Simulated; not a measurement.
**Geometry relaxation, with input and output: SiNH6ClF2 (part 2 of 2)**

SiNH6ClF2; RKS BLYP-D4/cc-pVDZ. It belongs to a series of runs on one base structure; here: end point A relaxed.

Geometry of the input (Å):
```
Si -0.6648  -0.9599  -0.7746
Cl 1.3935  -1.3318  -0.3016
H  -0.9740  -2.0190  -1.7885
H  -1.4113  -1.1425  0.5017
N  -1.0099  0.5759  -1.5070
H  0.3373  1.2648  1.6062
F  -0.4606  1.3141  1.1475
H  2.1663  -0.2755  1.9721
F  2.1205  0.4550  2.5323
H  -0.6855  0.7244  -2.4680
H  -0.8114  1.3946  -0.9200
```

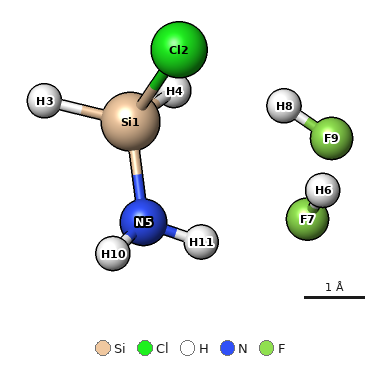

Fig. 1: The geometry at step 13 of the log (ball-and-stick view, seen at a tilt; atoms are numbered from 1 in the order of the input).

## Trajectory as extended XYZ, continued
```
11
Properties=species:S:1:pos:R:3:forces:R:3 step=6 energy=-27423.06671
Si   -0.6131   -1.0006   -0.6964    0.0019   0.1104  -0.0547
Cl    1.4921   -1.4301   -0.1600   -0.0169  -0.0799  -0.0492
H    -0.8680   -2.0403   -1.7401    0.0001   0.0115   0.0095
H    -1.3502   -1.2017    0.5811   -0.0030  -0.0005   0.0060
N    -0.8800    0.5758   -1.3534    0.0379  -0.0628  -0.0659
H     0.4214    1.2262    1.6471   -0.0289  -0.0009  -0.0298
F    -0.4050    1.5221    1.2344    0.0195   0.0311   0.0764
H     1.7104   -0.2326    1.3830    0.0619   0.0840   0.0999
F     1.7153    0.4466    2.0842   -0.0472  -0.0276  -0.0677
H    -0.5066    0.7850   -2.2865   -0.0243  -0.0145   0.0430
H    -0.7161    1.3498   -0.6933   -0.0010  -0.0508   0.0325
11
Properties=species:S:1:pos:R:3:forces:R:3 step=7 energy=-27423.07668
Si   -0.6092   -1.0300   -0.7060   -0.0114   0.0783  -0.0131
Cl    1.4865   -1.5019   -0.1706   -0.0062  -0.0576  -0.0390
H    -0.8978   -2.0478   -1.7627    0.0295   0.0125   0.0127
H    -1.3433   -1.2311    0.5739   -0.0132   0.0022   0.0018
N    -0.8421    0.5670   -1.3192    0.0688  -0.0046  -0.0641
H     0.3901    1.2701    1.6325   -0.1152   0.0106  -0.0516
F    -0.4510    1.5971    1.2729    0.0900  -0.0055   0.0491
H     1.7141   -0.2149    1.3218    0.0062   0.0505   0.0755
F     1.6840    0.4711    2.0136    0.0167  -0.0200  -0.0581
H    -0.4394    0.8063   -2.2340   -0.0466  -0.0157   0.0930
H    -0.6917    1.3143   -0.6221   -0.0186  -0.0507  -0.0063
11
Properties=species:S:1:pos:R:3:forces:R:3 step=8 energy=-27423.07899
Si   -0.5992   -1.0585   -0.7055    0.0064  -0.0360  -0.1032
Cl    1.4787   -1.6251   -0.1913   -0.0282   0.0694   0.0866
H    -0.8996   -2.0497   -1.7844   -0.0111   0.0308   0.0190
H    -1.3475   -1.2632    0.5669   -0.0014   0.0105   0.0045
N    -0.7932    0.5610   -1.2673    0.1455   0.1032   0.0123
H     0.3336    1.3132    1.6023   -0.2039   0.1153  -0.0926
F    -0.5127    1.6957    1.3092    0.2164  -0.1256   0.0728
H     1.6953   -0.2255    1.2625    0.0187   0.1481   0.0735
F     1.6717    0.5320    1.8774   -0.0135  -0.1872  -0.1309
H    -0.3401    0.8446   -2.1487   -0.1039  -0.0466   0.2068
H    -0.6870    1.2754   -0.5209   -0.0250  -0.0820  -0.1489
11
Properties=species:S:1:pos:R:3:forces:R:3 step=9 energy=-27423.08292
Si   -0.6068   -1.0589   -0.7058    0.0124   0.0101  -0.0261
Cl    1.4675   -1.6131   -0.1632   -0.0020   0.0108   0.0034
H    -0.9008   -2.0486   -1.7866    0.0041   0.0159   0.0112
H    -1.3599   -1.2613    0.5641   -0.0176   0.0014  -0.0100
N    -0.7910    0.5611   -1.2670    0.0961   0.0606  -0.0096
H     0.3378    1.3068    1.5986   -0.0374   0.0094  -0.0171
F    -0.5100    1.6718    1.3038    0.0350  -0.0112   0.0242
H     1.7193   -0.1970    1.2320   -0.0278   0.0656   0.0987
F     1.6684    0.5196    1.8913    0.0285  -0.0695  -0.1059
H    -0.3336    0.8435   -2.1442   -0.0780  -0.0294   0.1313
H    -0.6908    1.2761   -0.5229   -0.0133  -0.0637  -0.1002
11
Properties=species:S:1:pos:R:3:forces:R:3 step=10 energy=-27423.07597 accepted=F
Si   -0.6053   -1.0722   -0.7135   -0.0238  -0.6489   0.2864
Cl    1.4239   -1.6910   -0.0726   -0.0334  -0.0037  -0.0049
H    -0.8639   -2.0250   -1.8329    0.0216   0.0090  -0.0386
H    -1.4431   -1.2941    0.4980    0.0316  -0.0394   0.0450
N    -0.7337    0.5412   -1.2121    0.0107   0.7998  -0.3450
H     0.3471    1.3353    1.5828    0.0151  -0.0239   0.0171
F    -0.5393    1.6548    1.3645   -0.0499   0.0227  -0.0350
H     1.7062   -0.1813    1.2033    0.0177  -0.1028  -0.0798
F     1.7251    0.6108    1.7612    0.0335   0.1157   0.0843
H    -0.3287    0.8534   -2.1012   -0.0131  -0.0215   0.0675
H    -0.6883    1.2682   -0.4774   -0.0099  -0.1070   0.0032
11
Properties=species:S:1:pos:R:3:forces:R:3 step=11 energy=-27423.08622
Si   -0.6132   -1.0658   -0.7120    0.0198  -0.0497   0.0572
Cl    1.4456   -1.6320   -0.1239   -0.0049  -0.0237  -0.0017
H    -0.8886   -2.0395   -1.8107    0.0097   0.0047  -0.0011
H    -1.3939   -1.2793    0.5392   -0.0162  -0.0069  -0.0087
N    -0.7763    0.5570   -1.2533    0.0118   0.1054  -0.0498
H     0.3479    1.3167    1.5904   -0.0060  -0.0054  -0.0017
F    -0.5205    1.6537    1.3262   -0.0007  -0.0002   0.0017
H     1.7151   -0.2017    1.2437   -0.0045   0.1245   0.0688
F     1.7085    0.5692    1.8419    0.0128  -0.1075  -0.0798
H    -0.3307    0.8489   -2.1296   -0.0184  -0.0083   0.0271
H    -0.6938    1.2730   -0.5117   -0.0034  -0.0328  -0.0119
11
Properties=species:S:1:pos:R:3:forces:R:3 step=12 energy=-27423.08844
Si   -0.6244   -1.0713   -0.7009   -0.0124  -0.0687  -0.1296
Cl    1.4042   -1.6761   -0.0555   -0.0066   0.0015   0.0161
H    -0.8563   -2.0140   -1.8364   -0.0019  -0.0153   0.0080
H    -1.4676   -1.3244    0.5011    0.0128   0.0436   0.0204
N    -0.7631    0.5587   -1.2358   -0.0119   0.0279   0.0994
H     0.3541    1.3211    1.5849   -0.0021   0.0023   0.0038
F    -0.5345    1.6276    1.3520    0.0029  -0.0120   0.0096
H     1.7300   -0.1671    1.2082    0.0062  -0.0015  -0.0005
F     1.7518    0.6252    1.7712    0.0031   0.0223   0.0020
H    -0.3063    0.8549   -2.1033    0.0211  -0.0140  -0.0045
H    -0.6879    1.2655   -0.4854   -0.0112   0.0138  -0.0247
11
Properties=species:S:1:pos:R:3:forces:R:3 step=13 energy=-27423.09087
Si   -0.6359   -1.0891   -0.7092   -0.0049  -0.0981  -0.0317
Cl    1.3598   -1.7321    0.0096   -0.0254   0.0308   0.0025
H    -0.8468   -2.0047   -1.8729    0.0147  -0.0001   0.0326
H    -1.5181   -1.3503    0.4664    0.0258   0.0430  -0.0339
N    -0.7301    0.5536   -1.2061   -0.0284   0.0857   0.0846
H     0.3490    1.3346    1.5757   -0.1129   0.0356  -0.0085
F    -0.5643    1.6100    1.3915    0.1464  -0.0590   0.0264
H     1.7406   -0.1335    1.1675    0.0070   0.0507   0.0314
F     1.7889    0.6947    1.6771   -0.0361  -0.0508  -0.0583
H    -0.2596    0.8693   -2.0593    0.0222  -0.0199   0.0105
H    -0.6833    1.2477   -0.4403   -0.0086  -0.0180  -0.0556
11
Properties=species:S:1:pos:R:3:forces:R:3 step=14 energy=-27423.09243
Si   -0.6421   -1.0907   -0.7085    0.0216  -0.0838  -0.0033
Cl    1.3483   -1.7385    0.0233   -0.0356   0.0240   0.0175
H    -0.8356   -2.0095   -1.8726   -0.0057   0.0132   0.0284
H    -1.5417   -1.3403    0.4565    0.0368   0.0169  -0.0346
N    -0.7221    0.5537   -1.2000   -0.0419   0.0882   0.0340
H     0.3480    1.3290    1.5750   -0.0896   0.0266  -0.0113
F    -0.5723    1.5874    1.4048    0.1150  -0.0427   0.0298
H     1.7446   -0.1249    1.1550    0.0065   0.0325   0.0075
F     1.8009    0.7155    1.6419   -0.0331  -0.0323  -0.0322
H    -0.2346    0.8717   -2.0425    0.0196  -0.0129   0.0056
H    -0.6932    1.2468   -0.4327    0.0065  -0.0297  -0.0414
11
Properties=species:S:1:pos:R:3:forces:R:3 step=15 energy=-27423.09431
Si   -0.6478   -1.0900   -0.7117   -0.0119  -0.0312   0.0947
Cl    1.3221   -1.7453    0.0677   -0.0266   0.0029  -0.0258
H    -0.8337   -2.0132   -1.8729    0.0138   0.0215   0.0127
H    -1.5657   -1.3248    0.4416    0.0219  -0.0066  -0.0435
N    -0.7152    0.5579   -1.1996   -0.0090   0.0233  -0.0575
H     0.3456    1.3114    1.5805   -0.0361   0.0045  -0.0078
F    -0.5856    1.5340    1.4291    0.0461  -0.0100   0.0207
H     1.7579   -0.0995    1.1252   -0.0091  -0.0208  -0.0084
F     1.8190    0.7489    1.5945   -0.0099   0.0320   0.0011
H    -0.1978    0.8750   -2.0251    0.0031  -0.0004   0.0089
H    -0.6988    1.2456   -0.4293    0.0178  -0.0152   0.0050
11
Properties=species:S:1:pos:R:3:forces:R:3 step=16 energy=-27423.09563
Si   -0.6551   -1.0905   -0.7058   -0.0053  -0.0051   0.0547
Cl    1.2960   -1.7630    0.1048   -0.0322   0.0201  -0.0067
H    -0.8207   -2.0069   -1.8751    0.0039   0.0186   0.0069
H    -1.6014   -1.3260    0.4237    0.0268  -0.0031  -0.0341
N    -0.7024    0.5612   -1.1918    0.0215  -0.0157  -0.0670
H     0.3396    1.2996    1.5845   -0.0568   0.0232  -0.0170
F    -0.6024    1.4942    1.4609    0.0803  -0.0241   0.0190
H     1.7578   -0.0787    1.0963    0.0105   0.0085  -0.0049
F     1.8350    0.7928    1.5204   -0.0373  -0.0141  -0.0063
H    -0.1574    0.8753   -2.0019   -0.0205  -0.0128   0.0419
H    -0.6890    1.2421   -0.4160    0.0090   0.0046   0.0137
11
Properties=species:S:1:pos:R:3:forces:R:3 step=17 energy=-27423.09551 accepted=F
Si   -0.6641   -1.0912   -0.7002    0.0146   0.0137   0.0085
Cl    1.2746   -1.7681    0.1322   -0.0215   0.0175   0.0041
H    -0.8104   -1.9996   -1.8780   -0.0063   0.0076   0.0078
H    -1.6311   -1.3308    0.4098    0.0241   0.0013  -0.0256
N    -0.6955    0.5625   -1.1864    0.0297  -0.0184  -0.0477
H     0.3438    1.3064    1.5735   -0.1140  -0.0198   0.0126
F    -0.6118    1.4533    1.4834    0.1412   0.0023  -0.0016
H     1.7634   -0.0601    1.0701    0.0001   0.0281   0.0217
F     1.8441    0.8161    1.4853   -0.0297  -0.0209  -0.0378
H    -0.1279    0.8731   -1.9830   -0.0354  -0.0209   0.0516
H    -0.6849    1.2384   -0.4064   -0.0030   0.0093   0.0063
11
Properties=species:S:1:pos:R:3:forces:R:3 step=18 energy=-27423.09631
Si   -0.6594   -1.0907   -0.7020    0.0062   0.0047   0.0081
Cl    1.2843   -1.7640    0.1198   -0.0131   0.0044  -0.0009
H    -0.8155   -2.0010   -1.8766   -0.0004   0.0035   0.0050
H    -1.6148   -1.3307    0.4169    0.0111   0.0017  -0.0155
N    -0.6987    0.5614   -1.1893    0.0098  -0.0105  -0.0211
H     0.3392    1.2977    1.5842   -0.0298   0.0093  -0.0095
F    -0.6057    1.4799    1.4713    0.0446  -0.0121   0.0094
H     1.7611   -0.0692    1.0795    0.0014   0.0097   0.0046
F     1.8362    0.8043    1.4999   -0.0195  -0.0090  -0.0094
H    -0.1421    0.8725   -1.9922   -0.0134  -0.0093   0.0239
H    -0.6845    1.2399   -0.4114    0.0030   0.0078   0.0056
11
Properties=species:S:1:pos:R:3:forces:R:3 step=19 energy=-27423.09658
Si   -0.6612   -1.0907   -0.6992   -0.0015   0.0044  -0.0124
Cl    1.2696   -1.7717    0.1421    0.0016  -0.0002   0.0029
H    -0.8078   -1.9951   -1.8792    0.0022  -0.0035   0.0000
H    -1.6288   -1.3346    0.4065   -0.0034   0.0042  -0.0006
N    -0.6933    0.5629   -1.1838    0.0145  -0.0085   0.0017
H     0.3398    1.2984    1.5788   -0.0261  -0.0029  -0.0002
F    -0.6110    1.4599    1.4870    0.0356  -0.0011   0.0000
H     1.7588   -0.0627    1.0663    0.0035   0.0272   0.0047
F     1.8389    0.8227    1.4613   -0.0127  -0.0218  -0.0105
H    -0.1231    0.8733   -1.9772   -0.0114  -0.0052   0.0148
H    -0.6817    1.2377   -0.4024   -0.0022   0.0075  -0.0004
11
Properties=species:S:1:pos:R:3:forces:R:3 step=20 energy=-27423.09670
Si   -0.6631   -1.0915   -0.6972   -0.0010   0.0041  -0.0222
Cl    1.2606   -1.7767    0.1556    0.0044   0.0022   0.0052
H    -0.8012   -1.9938   -1.8797   -0.0016  -0.0030  -0.0022
H    -1.6410   -1.3349    0.3991   -0.0041   0.0009   0.0069
N    -0.6884    0.5630   -1.1792    0.0167  -0.0071   0.0040
H     0.3382    1.2940    1.5805   -0.0188   0.0008  -0.0024
F    -0.6135    1.4522    1.4954    0.0235  -0.0016   0.0005
H     1.7594   -0.0534    1.0468    0.0028   0.0216   0.0154
F     1.8389    0.8322    1.4414   -0.0075  -0.0216  -0.0161
H    -0.1094    0.8730   -1.9664   -0.0116  -0.0028   0.0117
H    -0.6805    1.2361   -0.3963   -0.0027   0.0066  -0.0008
```

## Results in brief

```json
{"quantity": "outcome", "value": "converged"}
{"quantity": "total energy", "value": "−27423.0970 eV"}
{"quantity": "mean-field energy", "value": "−27422.6541 eV"}
{"quantity": "largest force (length of the vector) at the end", "value": "0.028 eV/Å"}
{"quantity": "hardware", "value": "2 threads of Intel Xeon (Sapphire Rapids), 16 GiB of memory available, shared host"}
{"quantity": "wall time", "value": "31 s (CPU time 59 s)"}
{"quantity": "peak memory", "value": "0.18 GiB"}
```
